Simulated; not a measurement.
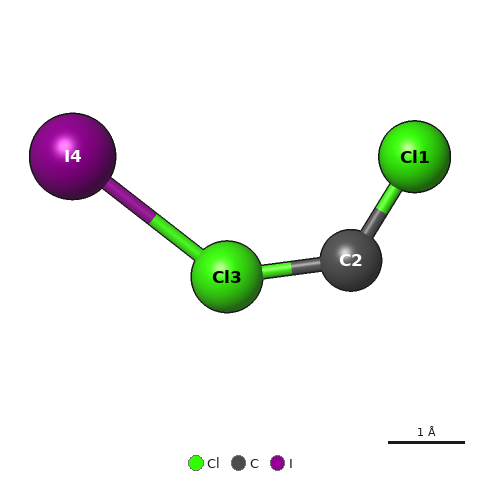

The atoms are numbered. State: charge +1, singlet. The computed structure is the end point of a PBE-D4/def2-SVP optimisation. No frequency run is at hand to confirm it as a minimum.

What are the angles Cl1–C2–Cl3, C2–Cl3–I4?

```json
{"angle": "Cl1–C2–Cl3", "degrees": "129.1"}
{"angle": "C2–Cl3–I4", "degrees": "134.4"}
```

Run time: the run behind this (4 atoms in its input) took 13 s (wall time) on 2 threads of AMD EPYC 7R13. The host was shared, so the time is rough. The program was a development build.
